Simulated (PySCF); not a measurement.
# One shape, several levels: C3H3N (E-propargylimine)

Aim: a comparison of 6 runs (CAM-B3LYP/def2-SVPD, M06-L/def2-SVPD, PBE0/def2-SVPD, r2SCAN/def2-SVPD, revPBE/def2-SVPD, CCSD(T)/def2-SVPD) of C3H3N (E-propargylimine). The job is set up through a Python script.

Program for the calculation: PySCF 2.14.0.

2 further runs of the same task are left out: 2 set aside as unsound or not needed.

### Step 1. The molecule

C3H3N: 7 atoms, total charge 0, spin state singlet. As SMILES, `[H]/N=C/C#C`. Geometry: relaxed at GFN2-xTB.

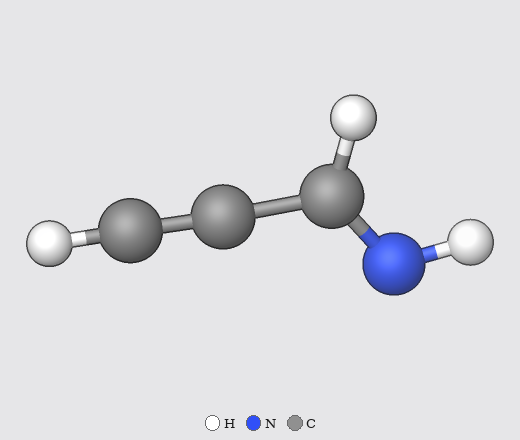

Viewed from a chosen angle; hydrogen white, nitrogen blue, carbon grey.

### Step 2. A single-point energy at CAM-B3LYP/def2-SVPD (run 1)

The input, input.py:

```python
# E-propargylimine
from pyscf import gto, dft

mol = gto.M(
    atom='''
H      1.481432    -3.906669     2.268748
N      0.212065    -2.834646     1.300547
C      0.972226    -0.666865     0.679923
C     -0.612895     1.010777    -0.676503
C     -1.885512     2.494401    -1.830086
H      2.849367     0.130637     1.099726
H     -3.016702     3.772385    -2.842375
''',
    max_memory=1860,
    verbose=3,
    unit='bohr',
    charge=0,
    basis='def2-svpd',
)

mf = dft.RKS(mol, xc='cam-b3lyp')
mf.conv_tol = 1e-10
mf.grids.level = 5
mf.kernel()
if not mf.converged:
    mf = mf.newton().run(mf.mo_coeff, mf.mo_occ)

e_final = mf.e_tot
print('Final energy', e_final)
```

The run is started by

```
$ OMP_NUM_THREADS=1 python input.py
```

Standard output:

```text
converged SCF energy = -170.561974522514
Final energy -170.56197452251388
```

Wall time 30 s (1 thread of Arm Neoverse V1, shared host); peak memory 0.53 GiB.

### Step 3. The energy at M06-L/def2-SVPD (run 2)

The input, input.xyz:

```xyz
7
C3H3N
H      0.783940    -2.067320     1.200570
N      0.112220    -1.500030     0.688220
C      0.514480    -0.352890     0.359800
C     -0.324330     0.534880    -0.357990
C     -0.997770     1.319980    -0.968440
H      1.507820     0.069130     0.581950
H     -1.596370     1.996260    -1.504120
```

The input, job.py:

```python
from pyscf import gto, dft

molecule = gto.Mole()
molecule.atom = 'input.xyz'
molecule.basis = 'def2-svpd'
molecule.verbose = 4
molecule.spin = 0
molecule.max_memory = 1860
molecule.build()

myscf = dft.RKS(molecule)
myscf.xc = 'm06-l'
myscf.conv_tol = 1e-10
myscf.grids.level = 5
myscf.kernel()
if not myscf.converged:
    myscf = myscf.newton().run(myscf.mo_coeff, myscf.mo_occ)

energy = myscf.e_tot
print(f'total energy: {energy:.8f} hartree')
```

The run is started by

```
$ OMP_NUM_THREADS=1 python job.py
```

Standard output:

```text
PySCF version 2.14.0

[... 77 lines left out ...]
converged SCF energy = -170.630187376704
total energy: -170.63018738 hartree
```

It took 43 s on 1 thread of Arm Neoverse V1, shared host; peak memory 0.59 GiB.

Runs 3 to 5 aren't shown in full; the table further down has their settings and results.

### Step 4. The energy at CCSD(T)/def2-SVPD (run 6)

The input, geometry.xyz:

```xyz
7

H      0.783940    -2.067320     1.200570
N      0.112220    -1.500030     0.688220
C      0.514480    -0.352890     0.359800
C     -0.324330     0.534880    -0.357990
C     -0.997770     1.319980    -0.968440
H      1.507820     0.069130     0.581950
H     -1.596370     1.996260    -1.504120
```

The input, calc.py:

```python
from pyscf import gto, cc

mol = gto.M(
    atom='geometry.xyz',
    charge=0,
    basis='def2-svpd',
    verbose=3,
    max_memory=1860,
)

mf = mol.RHF()
mf.conv_tol = 1e-10
mf.kernel()
if not mf.converged:
    mf = mf.newton().run(mf.mo_coeff, mf.mo_occ)

mycc = cc.CCSD(mf, frozen=4)
mycc.kernel()
e_t = mycc.ccsd_t()
e_tot = mycc.e_tot + e_t
print(f'total energy: {e_tot:.8f} hartree')
```

The run is started by

```
$ OMP_NUM_THREADS=1 python calc.py
```

Standard output:

```text
converged SCF energy = -169.58180450965
E(CCSD) = -170.1691950516441  E_corr = -0.5873905419936734
CCSD(T) correction = -0.0265709651936612
total energy: -170.19576602 hartree
```

It took 68 s on 1 thread of Arm Neoverse V1, shared host; peak memory 0.74 GiB.

### Step 5. The series

```
run                level  integration grid  frozen core orbitals  energy (Eh)  dipole moment (D) of the reference  HOMO energy (eV)  LUMO energy (eV)  wall time
  1  CAM-B3LYP/def2-SVPD                 5                     –  -170.561975                                1.87             -9.46             -0.37       30 s
  2      M06-L/def2-SVPD                 5                     –  -170.630187                                1.75             -6.75             -2.27       43 s
  3       PBE0/def2-SVPD                 5                     –  -170.446523                                1.81             -7.99             -1.53       18 s
  4     r2SCAN/def2-SVPD                 5                     –  -170.546176                                1.78             -6.73             -2.36       43 s
  5     revPBE/def2-SVPD                 5                     –  -170.614027                                1.72             -6.34             -2.44       20 s
  6    CCSD(T)/def2-SVPD                 –                     4  -170.195766                                1.98            -10.63              2.39       68 s
```

### Step 6. What came out

| quantity | value |
| --- | --- |
| run 6: total energy | -170.19577 Eh |
| run 6: dipole moment (Hartree–Fock density) | 1.98 D |
| run 6: HOMO energy (Hartree–Fock orbitals) | -10.63 eV |
| run 6: LUMO energy (Hartree–Fock orbitals) | 2.39 eV |
| run 6: HOMO–LUMO gap (Hartree–Fock orbitals) | 13.02 eV |
| run 6: correlation energy (4 core orbitals frozen) | -614.0 mEh |
| run 6: (T) correction | -26.57 mEh |
| run 6: T1 diagnostic | 0.013 |

What this shows: Over runs 1, 2, 3, 4, 5 the dipole moment (its size) runs from 1.72 D (revPBE/def2-SVPD) to 1.87 D (CAM-B3LYP/def2-SVPD). Over runs 1, 2, 3, 4, 5 the HOMO–LUMO gap runs from 3.90 eV (revPBE/def2-SVPD) to 9.09 eV (CAM-B3LYP/def2-SVPD). Totals of different functionals can't be ranked against each other. All runs together took 3.7 min, the longest 68 s.
